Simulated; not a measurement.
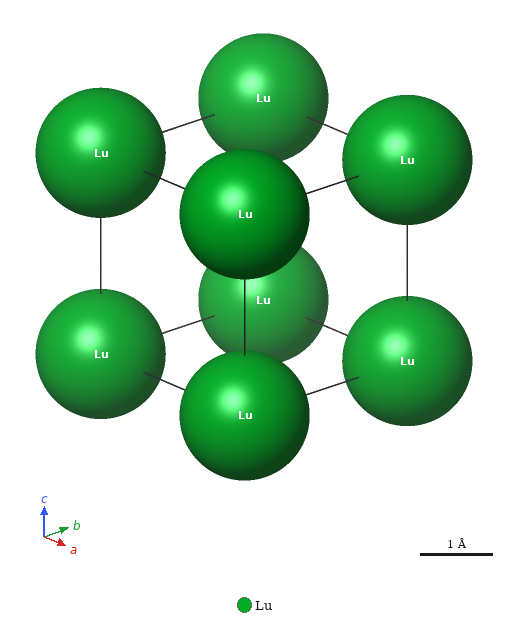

*The starting structure (spheres-only view of the cell of the calculation, seen at an oblique angle). An atom can appear more than once, as a periodic image.*

## Geometry relaxation, with input and output: Lu

Lu (Pm-3m, 1 atom in the cell), computed with DFT, LDA, PAW with the program's default frozen-core files, scalar-relativistic, no spin polarisation.

The structure was built on a prototype by a generator; it need not be a known phase. It belongs to a series of runs on one base structure; here: cell relaxed at zero pressure.

### The input
```yaml
crystal:
  lattice:
    - [3.0402573651, 0.0, 0.0]
    - [0.0, 3.0402573651, 0.0]
    - [0.0, 0.0, 3.0402573651]
  atoms:
    - { symbol: Lu, position: [0.0, 0.0, 0.0] }
kpoints:
  mp_grid: { grid: [14, 14, 14] }
scf:
  occupations: { method: fermi_dirac, width: 0.08 }
hamiltonian:
  xc: lda
  pseudopotentials: { kind: paw }
output:
  forces: true
  stress: true
relax:
  f_tol: 0.005
  max_steps: 40
  cell: {}
```

Run on 1 thread of Arm Neoverse V1, 112 GiB of memory available, shared host.

Run as:
```bash
dft run input.yaml --threads 1 --pin off --max-ram 2048MiB --backend cpu --events-out ev --progress --plain --runs-dir out
```

### What the program printed
```
Engine: dft, aarch64-unknown-linux-gnu
Pseudopotentials: kind: paw
Pseudopotential: Lu, paw, valence charge 25, recommended cutoff 420 eV (normal), Lu.paw
Functional definition: SPW92
  exchange = slater_x
  correlation = pw_c
Crystal: 1 atoms, lattice volume = 28.102 Å³
Basis set: ecut = 420 eV, 515 PW (Γ)
Bands: 17, of which v1, the nominal top of the filled ones, is band 13 counted from 1 (12 counted from 0)
Symmetry: 48 space group operations
Space group: Pm-3m (ITA 221), of the structure as read, at distance tolerance 3.0e-5 Å
k-points: 120 of 2744
Non-local potential: Lu, projectors of the file, l = 0: 3, l = 1: 2, l = 2: 2, l = 3: 3
PAW form: soft (Blöchl's): semilocal exchange-correlation on the pseudo side does not see the compensation charge
PAW frozen core: Lu, regenerated for the run's functional, and the local potential with it (the file was generated under x = pbe(κ = 0.804, μ = 0.2195149727645171), c = pbe(β = 0.06672455060314922))
PAW one-centre angular grid: Lu, 590 points (default); XC on 64 Gauss nodes
Initial density: superposition of atomic densities (neutral atoms: chi_scale 0, normalization atom), corrected by the library's trained network
Initial wavefunctions: pseudopotential atomic-orbital guess
Functional: x = slater, c = lda
SCF iter   1: F=—  HF=-14492.157550 eV  |F-HF|=—  |Δ(HF+E_count)|=         —  Δρ=6.07e-3  dr2=1.31e-2  ethr=1.77e-3  ⟨swp⟩=5.2  Hψ=11509  notcnv=0
preconditioner: auto → none  [metal: Δε(μ)=0.045 eV  Ē_g=13.829 eV  σ=0.080 eV  W_gap=0.14  n_scr=6 (ndim 8)  ℏωp=33.6 eV  f_vac=0.000  D(μ)=1.82/eV (n_scr^D=18)  sad-step TF]
SCF iter   2: F=—  HF=-14492.153022 eV  |F-HF|=—  |Δ(HF+E_count)|=   4.53e-3  Δρ=4.44e-3  dr2=6.52e-3  ethr=5.25e-5  ⟨swp⟩=2.1  Hψ=4755  notcnv=0
SCF iter   3: F=—  HF=-14492.150929 eV  |F-HF|=—  |Δ(HF+E_count)|=   2.09e-3  Δρ=1.75e-3  dr2=1.02e-3  ethr=2.61e-5  ⟨swp⟩=2.1  Hψ=3125  notcnv=0
SCF iter   4: F=—  HF=-14492.150642 eV  |F-HF|=—  |Δ(HF+E_count)|=   2.86e-4  Δρ=3.91e-4  dr2=1.71e-5  ethr=4.10e-6  ⟨swp⟩=2.4  Hψ=3484  notcnv=0
SCF iter   5: F=—  HF=-14492.150630 eV  |F-HF|=—  |Δ(HF+E_count)|=   1.22e-5  Δρ=1.85e-4  dr2=6.45e-6  ethr=6.85e-8  ⟨swp⟩=3.0  Hψ=4845  notcnv=0
SCF iter   6: F=—  HF=-14492.150627 eV  |F-HF|=—  |Δ(HF+E_count)|=   2.65e-6  Δρ=1.17e-4  dr2=2.26e-6  ethr=2.58e-8  ⟨swp⟩=2.0  Hψ=3030  notcnv=0
SCF iter   7: F=-14492.150626 eV  HF=-14492.150626 eV  |F-HF|=1.33e-8  |Δ(HF+E_count)|=   1.83e-6  Δρ=5.34e-6  dr2=3.12e-9  ethr=4.00e-10  ⟨swp⟩=5.6  Hψ=12995  notcnv=0
SCF 1 converged in 7 iterations: F = -14492.150626 eV  dr2 = 3.12e-9
  greatest PAW one-centre occupation: 0.999 electrons in one spin orbital (limit 2), on the Lu atom at site 0 (counted from 0), in its partial waves of l = 0
relax step   1: F+E_penalty+E_count = -14492.15062558 eV  Δ(F+E_penalty+E_count) = +0.000e0 eV  max|allowed force component| = 0.000e0 eV/Å  Δτ_max = 0.0000 Å  P = +0.345 GPa  Ω = 28.102 Å³  (7 SCF iters, dr2 threshold 1.00e-7 eV, accepted)
Crystal: 1 atoms, lattice volume = 28.350 Å³
Initial density: handed on by an earlier stage of this run
Initial wavefunctions: those handed on with the density
iter 1 solved again at ethr=6.97e-7 eV; its pass at ethr=3.10e-3 eV (dr2=1.74e-4 eV) is discarded
SCF iter   1: F=—  HF=-14492.150874 eV  |F-HF|=—  |Δ(HF+E_count)|=         —  Δρ=3.88e-4  dr2=2.46e-5  ethr=6.97e-7  ⟨swp⟩=3.7  Hψ=14465  notcnv=0
preconditioner: auto → none  [metal: Δε(μ)=0.008 eV  Ē_g=13.772 eV  σ=0.080 eV  W_gap=0.02  n_scr=6 (ndim 8)  ℏωp=33.4 eV  f_vac=0.000  D(μ)=1.80/eV (n_scr^D=18)]
SCF iter   2: F=—  HF=-14492.150867 eV  |F-HF|=—  |Δ(HF+E_count)|=   6.29e-6  Δρ=1.17e-4  dr2=4.50e-6  ethr=9.85e-8  ⟨swp⟩=3.1  Hψ=4477  notcnv=0
SCF iter   3: F=—  HF=-14492.150861 eV  |F-HF|=—  |Δ(HF+E_count)|=   6.36e-6  Δρ=7.73e-5  dr2=1.03e-6  ethr=1.80e-8  ⟨swp⟩=3.1  Hψ=4493  notcnv=0
SCF iter   4: F=-14492.150860 eV  HF=-14492.150860 eV  |F-HF|=1.31e-8  |Δ(HF+E_count)|=   4.50e-7  Δρ=9.43e-6  dr2=1.15e-8  ethr=4.00e-10  ⟨swp⟩=5.4  Hψ=12197  notcnv=0
SCF 2 converged in 4 iterations: F = -14492.150860 eV  dr2 = 1.15e-8
relax step   2: F+E_penalty+E_count = -14492.15086045 eV  Δ(F+E_penalty+E_count) = -2.349e-4 eV  max|allowed force component| = 0.000e0 eV/Å  Δτ_max = 0.0000 Å  P = +0.032 GPa  Ω = 28.350 Å³  energy of the carried Pulay correction = -5.540e-5 eV  (4 SCF iters, dr2 threshold 1.00e-7 eV, accepted)
Initial wavefunctions: pseudopotential atomic-orbital guess (no wavefunctions were taken with the density)
iter 1 solved again at ethr=2.58e-8 eV; its pass at ethr=3.10e-3 eV (dr2=6.46e-6 eV) is discarded
SCF iter   1: F=—  HF=-14492.150915 eV  |F-HF|=—  |Δ(HF+E_count)|=         —  Δρ=1.66e-5  dr2=2.18e-8  ethr=2.58e-8  ⟨swp⟩=5.9  Hψ=21733  notcnv=0
preconditioner: auto → none  [metal: Δε(μ)=0.007 eV  Ē_g=13.765 eV  σ=0.080 eV  W_gap=0.02  n_scr=6 (ndim 8)  ℏωp=33.4 eV  f_vac=0.000  D(μ)=1.80/eV (n_scr^D=18)]
SCF iter   2: F=—  HF=-14492.150917 eV  |F-HF|=—  |Δ(HF+E_count)|=   1.32e-6  Δρ=8.88e-6  dr2=5.08e-9  ethr=8.72e-11  ⟨swp⟩=3.5  Hψ=4902  notcnv=0
SCF iter   3: F=—  HF=-14492.150917 eV  |F-HF|=—  |Δ(HF+E_count)|=   9.60e-9  Δρ=8.66e-7  dr2=1.52e-10  ethr=2.03e-11  ⟨swp⟩=2.3  Hψ=3613  notcnv=0
SCF iter   4: F=—  HF=-14492.150917 eV  |F-HF|=—  |Δ(HF+E_count)|=  7.15e-10  Δρ=1.90e-6  dr2=7.99e-10  ethr=1.00e-12  ⟨swp⟩=3.0  Hψ=5007  notcnv=0
SCF iter   5: F=—  HF=-14492.150917 eV  |F-HF|=—  |Δ(HF+E_count)|=  7.95e-10  Δρ=1.03e-7  dr2=1.66e-12  ethr=1.00e-12  ⟨swp⟩=7.1  Hψ=15919  notcnv=0
SCF iter   6: F=-14492.150917 eV  HF=-14492.150917 eV  |F-HF|=0.00e0  |Δ(HF+E_count)|=  7.28e-12  Δρ=2.43e-8  dr2=2.82e-14  ethr=1.00e-12  ⟨swp⟩=6.9  Hψ=11118  notcnv=0
SCF 3 converged in 6 iterations: F = -14492.150917 eV  dr2 = 2.82e-14
relax step   3: F+E_penalty+E_count = -14492.15091682 eV  Δ(F+E_penalty+E_count) = -5.637e-5 eV  max|allowed force component| = 0.000e0 eV/Å  Δτ_max = 0.0000 Å  P = +0.033 GPa  Ω = 28.350 Å³  stress off target by 3.32e-2 GPa  SCF on the basis re-selected at this cell (its energy is not comparable with the rows above)  (6 SCF iters)
```

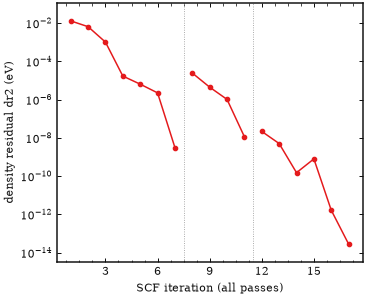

*Convergence of the self-consistent field: density residual dr2 against the SCF iteration. The dotted lines part the SCF passes of the relaxation: geometry steps, rejected trials and re-solves on a re-selected basis.*

The passes take 7, 4 and 6 iterations.

```
basis re-selected at this cell: Δ(F+E_penalty+E_count) = -5.637e-5 eV, ΔP = +0.002 GPa vs the last step (what re-selecting the basis moved, of the pressure what is left beyond the Pulay correction that the steps carried, after the strain that the cell walked since its last selection, with what the two solves' SCF thresholds leave and, on support functions, any second-order correction that the steps lacked; it is no measure of the basis error at this ecutwfc). This SCF's stress stands 3.32e-2 GPa from its target on what of the cell is left free (relax.cell.stress_tol is 5.00e-2 GPa) and its largest allowed force component is 0.00e0 eV/Å (relax.f_tol is 5.00e-3 eV/Å): within both
SCF converged after 6 iterations
Free energy (F): -14492.150917 eV
Harris-Foulkes:  -14492.150917 eV  (|F-HF|=0.00e0)
Internal energy: -14492.112606 eV  (E = F + TS)
E sigma→0 (E₀):  -14492.131761 eV
Entropy (-TS):   -0.038311 eV (-38.311 meV/atom)
Fermi energy:    13.764397 eV
--- Per-component energies (eV) ---
  E_band       = -7.123973
  E_kinetic    = 420.562383
  E_local      = -6825.306671  (includes V_loc(G=0)·N_el)
  E_nonlocal   = 589.498082
  E_hartree    = 2861.749579
  E_xc         = -216.147316
  E_vxc        = -257.586032  (∫ρ·V_xc dr)
  E_paw        = -7137.600380  (= ΣΔE_a)
  E_vpaw       = 342.209083  (= ΣTr[D̂ρ^β])
  E_aug_tail   = 0.000027  (compensation charges beyond the density's cutoff)
  E_ewald      = -4187.186943
  E_core_change = 2.318635  (= ΣΔE_core)
  E_smearing   = -0.038311  (= −TS)
  E_closure    = -0.000000  (closes the sum)
  Σ components = -14492.150917   (vs F -14492.150917, Δ=0.00e0)
--- Forces (eV/Å), atoms counted from 1 ---
  atom   1  Lu    -0.00000000    -0.00000000    -0.00000000
  max |Σ_I F_I| component: 1.85e-32 eV/Å
--- Stress (GPa, compression-positive) ---
        0.033192       0.000000      -0.000000
        0.000000       0.033192       0.000000
       -0.000000       0.000000       0.033192
  P = ⅓ Tr σ = 0.0332 GPa (0.332 kbar)
--- Relaxed structure (2 steps of the walk, 2 accepted, 1 SCFs on fresh bases) ---
  F+E_penalty+E_count = -14492.15091682 eV   max|allowed force component| = 0.000e0 eV/Å   (the final SCF, on the basis selected at the relaxed cell)
  cell:  # Å, volume = 28.3500 Å³
    - [3.049188988302335, -1.2839532962581572e-34, -1.2839532962581572e-34]
    - [-6.419766481290786e-35, 3.049188988302335, -8.024708101613482e-36]
    - [-1.2839532962581572e-34, -8.024708101613482e-36, 3.049188988302335]
  atoms:
    - { symbol: Lu, position: [0.0, 0.0, 0.0] }
```

### Trajectory as extended XYZ (Å, eV, eV/Å), 3 frames, from step=1 to step=3
```
1
Lattice="3.0403 0.0000 0.0000 0.0000 3.0403 0.0000 0.0000 0.0000 3.0403" Properties=species:S:1:pos:R:3:forces:R:3 step=1 energy=-14492.15063 pressure_GPa=0.35
Lu    0.0000    0.0000    0.0000    0.0000   0.0000   0.0000
1
Lattice="3.0492 0.0000 0.0000 0.0000 3.0492 0.0000 0.0000 0.0000 3.0492" Properties=species:S:1:pos:R:3:forces:R:3 step=2 energy=-14492.15086 pressure_GPa=0.03
Lu    0.0000    0.0000    0.0000    0.0000   0.0000   0.0000
1
Lattice="3.0492 0.0000 0.0000 0.0000 3.0492 0.0000 0.0000 0.0000 3.0492" Properties=species:S:1:pos:R:3:forces:R:3 step=3 energy=-14492.15092 pressure_GPa=0.03
Lu    0.0000    0.0000    0.0000    0.0000   0.0000   0.0000
```

### Key numbers

| quantity | value |
| --- | --- |
| outcome | converged |
| space group (tolerance 0.01 Å) | Pm-3m (221) |
| electrons treated | 25 |
| free energy | −14492.1509 eV |
| Fermi energy | 13.764 eV |
| pressure | 0.03 GPa |
| final volume | 28.35 Å³ |
| largest force (length of the vector) at the end | under 0.001 eV/Å |
| final cell | a = 3.049 Å, b = 3.049 Å, c = 3.049 Å, α = 90.00°, β = 90.00°, γ = 90.00° |
| wall time | 12 s |
| peak memory | 0.33 GiB |
